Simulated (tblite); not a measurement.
**Geometry relaxation, with input and output: C₃H₃BrClP₃Si (part 2 of 2)**

Continued. System: C₃H₃BrClP₃Si, SMILES [SiH3]c1pc(Cl)pc(Br)p1. Method: GFN2-xTB geometry optimisation, gas phase (tblite 0.8.0). 

Geometry of the input (Å):
```
Si -1.9613  0.3515  0.4405
C  -0.6921  0.1579  -0.8371
P  0.3764  1.5802  -1.3375
C  1.8538  1.0668  -0.3967
Cl 2.1007  1.6899  1.1980
P  2.7468  -0.4604  -0.9064
C  1.3830  -1.5972  -0.4606
Br 1.4205  -2.4830  1.2130
P  -0.1865  -1.5336  -1.4101
H  -2.5767  1.7116  0.4110
H  -3.0744  -0.6303  0.2661
H  -1.3888  0.1461  1.7938
```

**Trajectory as extended XYZ, continued**
```
12
Properties=species:S:1:pos:R:3:forces:R:3 step=46 energy=-701.94398
Si   -2.4723    0.5521    0.1423    0.0520  -0.0120   0.0720
C    -0.7834   -0.1497   -0.3704    0.2970  -0.0350   0.0950
P     0.4698    1.1761   -0.6357    0.0050   0.2470  -0.0910
C     1.8495    0.3016    0.2090   -0.0700  -0.1040   0.1650
Cl    2.7790    0.8183    1.5731    0.1040  -0.0530  -0.0910
P     2.1754    0.1474   -1.6056   -0.2970   0.0230   0.0040
C     1.6406   -1.0876   -0.2659   -0.2940  -0.0790   0.0720
Br    3.0081   -2.3755    0.2270   -0.0770  -0.0400   0.0050
P    -0.1654   -1.6971   -0.1271    0.3040   0.0720  -0.0010
H    -2.6120    1.7618   -0.6584   -0.0710   0.1430  -0.0760
H    -3.5977   -0.3531   -0.0801    0.1510  -0.0830   0.0230
H    -2.2905    0.9050    1.5658   -0.1040  -0.0790  -0.1760
12
Properties=species:S:1:pos:R:3:forces:R:3 step=49 energy=-701.99523
Si   -2.5049    0.5389    0.1224    0.1990   0.1130   0.1250
C    -0.7340   -0.0964   -0.2002   -0.2870  -0.1930  -0.1050
P     0.4864    1.2288   -0.5145    0.2190   0.0810   0.1230
C     1.8951    0.2845    0.2243   -0.0500   0.0270  -0.1050
Cl    2.9607    0.7285    1.5123    0.0300  -0.0260  -0.1230
P     2.0939    0.1939   -1.6257   -0.2050  -0.1520   0.2890
C     1.6295   -1.0886   -0.2748    0.1970   0.1810   0.0810
Br    3.0236   -2.3919    0.1496   -0.1970   0.0360  -0.1100
P    -0.1412   -1.6667   -0.0584    0.0220   0.0170   0.0650
H    -2.5800    1.6740   -0.7961   -0.1090   0.1070  -0.0190
H    -3.6168   -0.3800   -0.0965    0.1750  -0.1680  -0.0650
H    -2.5113    0.9742    1.5317    0.0060  -0.0240  -0.1560
12
Properties=species:S:1:pos:R:3:forces:R:3 step=51 energy=-702.01486
Si   -2.4896    0.5353    0.1192   -0.0440   0.1090  -0.0940
C    -0.7286   -0.0891   -0.2025   -0.1400   0.0270  -0.0850
P     0.4996    1.2521   -0.5007   -0.0160  -0.1470   0.0990
C     1.8918    0.2866    0.2256    0.0080   0.1260  -0.0240
Cl    2.9748    0.7127    1.4929    0.1530   0.0550   0.0260
P     2.0671    0.1881   -1.6249   -0.0430  -0.0590   0.0890
C     1.6224   -1.0797   -0.2657    0.0730   0.0020   0.0330
Br    2.9977   -2.3880    0.1548   -0.0760  -0.0410  -0.0920
P    -0.1426   -1.6560   -0.0453   -0.0230  -0.0580   0.0480
H    -2.5790    1.6730   -0.7979   -0.1070   0.0740  -0.0040
H    -3.5891   -0.4010   -0.0961    0.1810  -0.1490  -0.0870
H    -2.5234    0.9654    1.5147    0.0340   0.0620   0.0920
12
Properties=species:S:1:pos:R:3:forces:R:3 step=53 energy=-702.03435
Si   -2.5018    0.5466    0.1013   -0.1200   0.1290  -0.0510
C    -0.7358   -0.0830   -0.1589    0.1070   0.0700  -0.0100
P     0.5046    1.2649   -0.4279   -0.1330  -0.2390  -0.0730
C     1.9111    0.2873    0.2318    0.1180   0.0860   0.1730
Cl    3.0425    0.6804    1.4675    0.1760   0.1160   0.0460
P     2.0194    0.1901   -1.6209    0.0220   0.1100  -0.0370
C     1.6325   -1.0736   -0.2543   -0.2720  -0.1440   0.0410
Br    3.0033   -2.3942    0.1036   -0.0170  -0.0620  -0.0650
P    -0.1391   -1.6468    0.0075   -0.0250   0.0140  -0.0210
H    -2.5826    1.6660   -0.8530   -0.0910  -0.0620   0.1130
H    -3.5661   -0.4334   -0.1181    0.1940  -0.0760  -0.0870
H    -2.5868    0.9951    1.4953    0.0420   0.0600  -0.0290
12
Properties=species:S:1:pos:R:3:forces:R:3 step=56 energy=-702.06718
Si   -2.5223    0.5704    0.0692    0.0420  -0.2110   0.1350
C    -0.7401   -0.0497   -0.0938    0.0530  -0.0660   0.0090
P     0.5052    1.2710   -0.3456   -0.0350   0.1550  -0.0610
C     1.9417    0.2927    0.2555    0.0040  -0.1560   0.0250
Cl    3.1667    0.6562    1.4180    0.0110   0.0790  -0.0750
P     1.9474    0.2010   -1.6083    0.1740   0.0590   0.0330
C     1.6075   -1.0665   -0.2255   -0.0420   0.0780   0.0600
Br    2.9630   -2.4145    0.0469    0.0350  -0.1090  -0.0470
P    -0.1516   -1.6198    0.0651   -0.1820  -0.0160   0.0200
H    -2.6000    1.6615   -0.9024   -0.1210   0.0200   0.0150
H    -3.4670   -0.5253   -0.1628    0.0990   0.0650  -0.0790
H    -2.6491    1.0222    1.4579   -0.0390   0.1020  -0.0350
12
Properties=species:S:1:pos:R:3:forces:R:3 step=58 energy=-702.07910
Si   -2.5182    0.5648    0.0747    0.0690  -0.0100   0.0530
C    -0.7366   -0.0458   -0.0930   -0.0450   0.0340  -0.0290
P     0.5022    1.2751   -0.3539    0.0990   0.0990   0.0830
C     1.9463    0.2928    0.2638   -0.1480  -0.0840  -0.0540
Cl    3.1896    0.6731    1.4039   -0.0550   0.0230  -0.0780
P     1.9547    0.2066   -1.5977    0.1260  -0.0620   0.0420
C     1.5939   -1.0644   -0.2131    0.1020   0.0630  -0.0140
Br    2.9372   -2.4318    0.0418    0.0360  -0.0770  -0.0280
P    -0.1676   -1.6209    0.0597   -0.0150   0.0190   0.0460
H    -2.6216    1.6643   -0.8918   -0.0940  -0.0460   0.0540
H    -3.4287   -0.5447   -0.1775   -0.0260  -0.0300  -0.0650
H    -2.6499    1.0301    1.4570   -0.0500   0.0700  -0.0090
12
Properties=species:S:1:pos:R:3:forces:R:3 step=60 energy=-702.08584
Si   -2.5149    0.5613    0.0817   -0.0340   0.0810  -0.0270
C    -0.7335   -0.0420   -0.0826   -0.0020   0.1270  -0.0240
P     0.5068    1.2839   -0.3404    0.1090  -0.0540   0.0440
C     1.9480    0.2906    0.2678   -0.0530   0.0060   0.0490
Cl    3.2113    0.6794    1.3828   -0.0470   0.0130  -0.0130
P     1.9622    0.2093   -1.5880    0.0070  -0.0370  -0.0150
C     1.5950   -1.0624   -0.2057   -0.0060  -0.0850  -0.0800
Br    2.9249   -2.4501    0.0241    0.0390  -0.0220  -0.0040
P    -0.1726   -1.6195    0.0662    0.0980   0.0710   0.0260
H    -2.6422    1.6559   -0.8934   -0.0510  -0.0870   0.0900
H    -3.4097   -0.5560   -0.1927   -0.0330  -0.0380  -0.0250
H    -2.6739    1.0489    1.4540   -0.0270   0.0270  -0.0210
12
Properties=species:S:1:pos:R:3:forces:R:3 step=63 energy=-702.09152
Si   -2.5230    0.5603    0.0826   -0.0160  -0.0420   0.0010
C    -0.7282   -0.0191   -0.0511    0.0120   0.0240   0.0060
P     0.5243    1.2942   -0.3028    0.0430  -0.0090  -0.0650
C     1.9544    0.2830    0.2763    0.0680  -0.0370  -0.0080
Cl    3.2471    0.6679    1.3535   -0.0040   0.0090   0.0620
P     1.9543    0.2137   -1.5844   -0.0480   0.0140   0.0160
C     1.5955   -1.0651   -0.2090    0.0230  -0.0530  -0.0160
Br    2.9225   -2.4644   -0.0009   -0.0080   0.0270  -0.0110
P    -0.1693   -1.6008    0.0888   -0.0220   0.0360   0.0060
H    -2.6548    1.6295   -0.9085   -0.0500   0.0240  -0.0030
H    -3.3971   -0.5735   -0.2094    0.0170   0.0020   0.0160
H    -2.7244    1.0736    1.4388   -0.0160   0.0050  -0.0050
12
Properties=species:S:1:pos:R:3:forces:R:3 step=65 energy=-702.09290
Si   -2.5250    0.5589    0.0815    0.0130  -0.0170   0.0100
C    -0.7268   -0.0115   -0.0473    0.0110  -0.0100   0.0020
P     0.5311    1.2953   -0.3016    0.0240   0.0280  -0.0080
C     1.9590    0.2777    0.2791    0.0130  -0.0160  -0.0650
Cl    3.2520    0.6675    1.3540   -0.0110  -0.0120   0.0450
P     1.9498    0.2149   -1.5837    0.0160  -0.0270   0.0010
C     1.5952   -1.0692   -0.2109    0.0340   0.0290   0.0240
Br    2.9225   -2.4655   -0.0053   -0.0060   0.0020  -0.0160
P    -0.1718   -1.5944    0.0946   -0.0270   0.0060   0.0040
H    -2.6627    1.6272   -0.9080   -0.0470   0.0370  -0.0260
H    -3.3906   -0.5790   -0.2123    0.0000  -0.0220   0.0140
H    -2.7315    1.0775    1.4339   -0.0200   0.0010   0.0150
12
Properties=species:S:1:pos:R:3:forces:R:3 step=67 energy=-702.09386
Si   -2.5239    0.5582    0.0815   -0.0070   0.0270  -0.0110
C    -0.7252   -0.0094   -0.0506    0.0130   0.0140   0.0080
P     0.5361    1.2960   -0.3048    0.0080   0.0020   0.0160
C     1.9627    0.2740    0.2776   -0.0060   0.0390  -0.0290
Cl    3.2485    0.6703    1.3608   -0.0160  -0.0280   0.0210
P     1.9505    0.2122   -1.5835    0.0500  -0.0360  -0.0380
C     1.5978   -1.0721   -0.2104   -0.0340   0.0320   0.0270
Br    2.9232   -2.4668   -0.0098    0.0110  -0.0230  -0.0080
P    -0.1743   -1.5924    0.0987    0.0230   0.0020  -0.0100
H    -2.6748    1.6304   -0.9048   -0.0290   0.0060  -0.0100
H    -3.3866   -0.5815   -0.2133    0.0000  -0.0250   0.0180
H    -2.7328    1.0803    1.4325   -0.0130  -0.0100   0.0160
12
Properties=species:S:1:pos:R:3:forces:R:3 step=69 energy=-702.09495
Si   -2.5221    0.5587    0.0826   -0.0310   0.0290  -0.0300
C    -0.7224   -0.0067   -0.0592   -0.0050   0.0330   0.0200
P     0.5423    1.2968   -0.3133   -0.0150  -0.0100  -0.0130
C     1.9658    0.2742    0.2716    0.0100   0.0490   0.0440
Cl    3.2372    0.6732    1.3731   -0.0130  -0.0360  -0.0060
P     1.9589    0.2044   -1.5865    0.0370  -0.0140  -0.0410
C     1.5987   -1.0727   -0.2088   -0.0490   0.0030  -0.0020
Br    2.9226   -2.4686   -0.0103    0.0180  -0.0300   0.0050
P    -0.1754   -1.5904    0.0975    0.0390   0.0150  -0.0150
H    -2.6900    1.6354   -0.8980   -0.0110  -0.0190   0.0020
H    -3.3845   -0.5841   -0.2099    0.0230  -0.0010   0.0240
H    -2.7299    1.0791    1.4351   -0.0020  -0.0200   0.0100
12
Properties=species:S:1:pos:R:3:forces:R:3 step=72 energy=-702.09643
Si   -2.5236    0.5589    0.0843   -0.0040  -0.0020   0.0000
C    -0.7186    0.0083   -0.0643   -0.0150  -0.0060  -0.0030
P     0.5535    1.3019   -0.3289   -0.0330   0.0240  -0.0280
C     1.9699    0.2790    0.2664   -0.0060  -0.0210   0.0200
Cl    3.2301    0.6685    1.3821    0.0050  -0.0240  -0.0090
P     1.9728    0.1940   -1.5925    0.0040   0.0100   0.0260
C     1.5938   -1.0696   -0.2069    0.0620   0.0070  -0.0390
Br    2.9132   -2.4739   -0.0029   -0.0050  -0.0070   0.0140
P    -0.1774   -1.5790    0.0885   -0.0210   0.0160   0.0170
H    -2.7078    1.6355   -0.8900   -0.0160   0.0050  -0.0260
H    -3.3737   -0.5959   -0.2018    0.0300   0.0160   0.0190
H    -2.7309    1.0716    1.4400   -0.0010  -0.0170   0.0090
12
Properties=species:S:1:pos:R:3:forces:R:3 step=74 energy=-702.09709
Si   -2.5253    0.5594    0.0846    0.0130   0.0140   0.0160
C    -0.7181    0.0181   -0.0644    0.0080  -0.0160  -0.0240
P     0.5576    1.3069   -0.3363   -0.0110   0.0090   0.0090
C     1.9708    0.2807    0.2676   -0.0200  -0.0180  -0.0250
Cl    3.2341    0.6612    1.3812    0.0100  -0.0070   0.0010
P     1.9765    0.1919   -1.5929    0.0140   0.0210   0.0220
C     1.5936   -1.0672   -0.2076    0.0280  -0.0050  -0.0260
Br    2.9063   -2.4777    0.0019   -0.0080   0.0030   0.0130
P    -0.1802   -1.5705    0.0859   -0.0150   0.0010   0.0270
H    -2.7165    1.6336   -0.8900   -0.0210   0.0100  -0.0280
H    -3.3623   -0.6041   -0.1977    0.0050  -0.0020   0.0080
H    -2.7353    1.0670    1.4417   -0.0020  -0.0090   0.0080
12
Properties=species:S:1:pos:R:3:forces:R:3 step=76 energy=-702.09746
Si   -2.5246    0.5612    0.0853    0.0030   0.0210   0.0030
C    -0.7177    0.0208   -0.0693    0.0100  -0.0020  -0.0150
P     0.5588    1.3087   -0.3416    0.0080  -0.0110   0.0200
C     1.9702    0.2806    0.2676   -0.0020   0.0040  -0.0180
Cl    3.2333    0.6579    1.3832    0.0020  -0.0010  -0.0020
P     1.9806    0.1913   -1.5924    0.0170   0.0310  -0.0040
C     1.5955   -1.0667   -0.2097   -0.0370  -0.0240  -0.0040
Br    2.9036   -2.4795    0.0047    0.0010   0.0020   0.0120
P    -0.1814   -1.5673    0.0868    0.0120  -0.0060   0.0120
H    -2.7251    1.6345   -0.8900   -0.0120  -0.0030  -0.0120
H    -3.3561   -0.6063   -0.1944   -0.0060  -0.0080   0.0040
H    -2.7359    1.0642    1.4439    0.0040  -0.0040   0.0050
12
Properties=species:S:1:pos:R:3:forces:R:3 step=79 energy=-702.09775
Si   -2.5234    0.5636    0.0861   -0.0060  -0.0080  -0.0080
C    -0.7171    0.0214   -0.0758   -0.0040   0.0030   0.0020
P     0.5600    1.3084   -0.3452    0.0060   0.0040   0.0050
C     1.9694    0.2799    0.2656    0.0120  -0.0030   0.0000
Cl    3.2296    0.6563    1.3861   -0.0040  -0.0040  -0.0060
P     1.9869    0.1936   -1.5931   -0.0040   0.0090   0.0000
C     1.5944   -1.0675   -0.2131   -0.0050  -0.0010   0.0070
Br    2.9020   -2.4796    0.0095    0.0000   0.0000   0.0060
P    -0.1812   -1.5664    0.0875    0.0010  -0.0020  -0.0090
H    -2.7317    1.6350   -0.8899   -0.0060  -0.0040  -0.0030
H    -3.3541   -0.6063   -0.1906    0.0000   0.0030   0.0040
H    -2.7335    1.0610    1.4470    0.0100   0.0040   0.0010
12
Properties=species:S:1:pos:R:3:forces:R:3 step=81 energy=-702.09780
Si   -2.5240    0.5634    0.0856    0.0000  -0.0050   0.0000
C    -0.7171    0.0231   -0.0748    0.0010  -0.0010  -0.0010
P     0.5611    1.3095   -0.3439   -0.0010   0.0050   0.0060
C     1.9703    0.2796    0.2652    0.0010  -0.0050   0.0000
Cl    3.2312    0.6547    1.3845    0.0020  -0.0010   0.0010
P     1.9865    0.1948   -1.5933   -0.0060  -0.0030   0.0020
C     1.5933   -1.0674   -0.2128    0.0120   0.0070   0.0000
Br    2.9008   -2.4797    0.0107   -0.0020  -0.0010   0.0030
P    -0.1818   -1.5651    0.0874   -0.0040  -0.0010  -0.0070
H    -2.7322    1.6339   -0.8912   -0.0080  -0.0020  -0.0040
H    -3.3527   -0.6080   -0.1902   -0.0020   0.0020   0.0020
H    -2.7341    1.0607    1.4467    0.0080   0.0040  -0.0020
12
Properties=species:S:1:pos:R:3:forces:R:3 step=83 energy=-702.09783
Si   -2.5245    0.5630    0.0850    0.0040   0.0060   0.0030
C    -0.7170    0.0245   -0.0744    0.0050  -0.0010  -0.0020
P     0.5620    1.3107   -0.3423   -0.0040  -0.0020   0.0060
C     1.9711    0.2794    0.2651   -0.0060   0.0020   0.0060
Cl    3.2329    0.6531    1.3834    0.0080   0.0010   0.0070
P     1.9856    0.1956   -1.5931   -0.0020  -0.0050  -0.0040
C     1.5932   -1.0672   -0.2123    0.0040   0.0020  -0.0060
Br    2.8997   -2.4801    0.0116   -0.0010  -0.0020   0.0010
P    -0.1826   -1.5641    0.0868    0.0000   0.0010  -0.0060
H    -2.7339    1.6330   -0.8924   -0.0080  -0.0050  -0.0010
H    -3.3514   -0.6095   -0.1897   -0.0060  -0.0020   0.0010
H    -2.7339    1.0608    1.4463    0.0060   0.0040  -0.0060
12
Properties=species:S:1:pos:R:3:forces:R:3 step=86 energy=-702.09795
Si   -2.5242    0.5631    0.0850    0.0030   0.0090  -0.0020
C    -0.7169    0.0249   -0.0796    0.0010   0.0030   0.0020
P     0.5629    1.3116   -0.3414   -0.0020  -0.0070  -0.0020
C     1.9714    0.2792    0.2656   -0.0050   0.0090   0.0150
Cl    3.2325    0.6523    1.3851    0.0050   0.0010   0.0050
P     1.9871    0.1969   -1.5926    0.0080   0.0020  -0.0080
C     1.5945   -1.0668   -0.2129   -0.0160  -0.0100  -0.0050
Br    2.8982   -2.4813    0.0169    0.0000   0.0020  -0.0050
P    -0.1831   -1.5641    0.0794    0.0080   0.0020  -0.0020
H    -2.7438    1.6310   -0.8929    0.0010  -0.0070   0.0040
H    -3.3522   -0.6094   -0.1859   -0.0060  -0.0070   0.0040
H    -2.7253    1.0619    1.4472    0.0040   0.0040  -0.0070
12
Properties=species:S:1:pos:R:3:forces:R:3 step=88 energy=-702.09799
Si   -2.5238    0.5634    0.0854   -0.0010  -0.0030  -0.0030
C    -0.7170    0.0242   -0.0818   -0.0010   0.0000   0.0010
P     0.5627    1.3108   -0.3427    0.0010   0.0010  -0.0030
C     1.9706    0.2792    0.2664   -0.0020   0.0000   0.0020
Cl    3.2310    0.6531    1.3869   -0.0020  -0.0030   0.0000
P     1.9890    0.1971   -1.5926    0.0050   0.0020   0.0050
C     1.5947   -1.0670   -0.2138   -0.0020   0.0000   0.0000
Br    2.8985   -2.4814    0.0186   -0.0030   0.0050  -0.0070
P    -0.1827   -1.5648    0.0760    0.0000  -0.0010   0.0010
H    -2.7465    1.6305   -0.8919    0.0030  -0.0010  -0.0010
H    -3.3540   -0.6082   -0.1843   -0.0010  -0.0040   0.0070
H    -2.7214    1.0623    1.4478    0.0020   0.0050  -0.0030
```

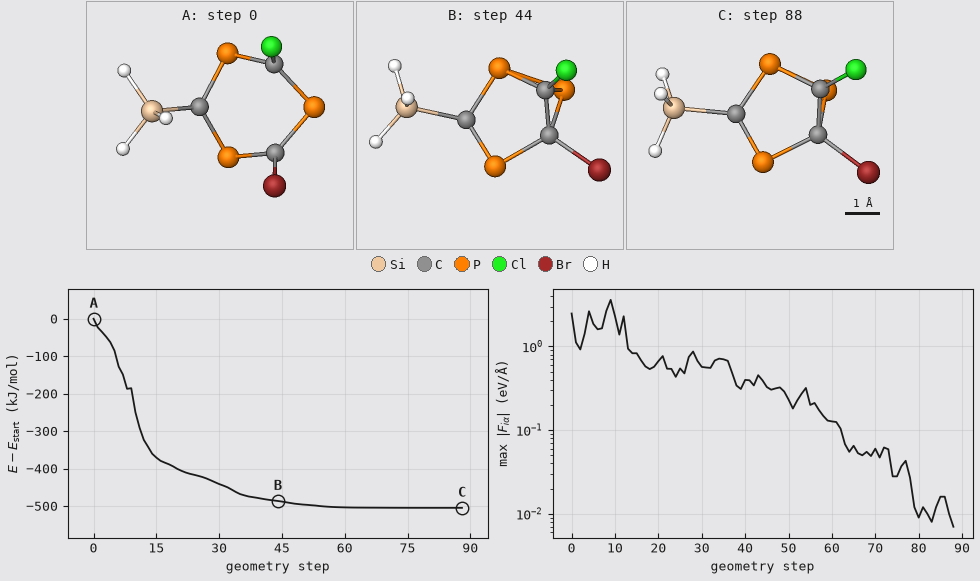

*Frames of the relaxation (ball-and-stick view, seen at a tilt) above the curves, on which the letters mark them (steps are counted from 0).*

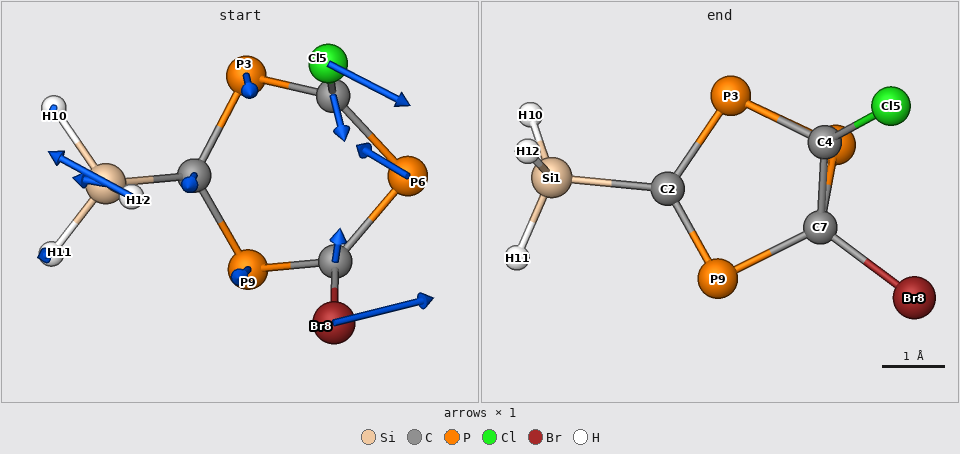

*Before (left) and after (right) the relaxation, at one scale (ball-and-stick view, seen at a tilt). The blue arrows give the displacements, at true length.*

After 88 geometry steps the energy has fallen by 504.8 kJ/mol. The largest force component goes from 2.5 to 0.007 eV/Å. The largest move after the best rigid fit is that of Br8, 1.97 Å. By element the largest moves are Br 1.97 Å, H 1.59 Å, P 1.58 Å, Cl 1.52 Å, C 0.92 Å, Si 0.63 Å. Distances before and after: C4–C7 2.706 → 1.478 Å, P3–P6 3.157 → 2.199 Å, C2–P9 1.856 → 1.684 Å, Si1–C2 1.811 → 1.893 Å. New bonds form: C4–C7 (2.71 → 1.48 Å), P3–P6 (3.16 → 2.20 Å). Among the angles that change: C4–P6–C7 95.0° → 46.1°, P3–C4–P6 118.9° → 72.7°, Cl5–C4–P6 119.0° → 130.6°. (Atoms are counted from 1 in the order of the input.)

**Summary**

| quantity | value |
| --- | --- |
| outcome | converged |
| total energy | −702.0980 eV |
| peak memory | 0.18 GiB |
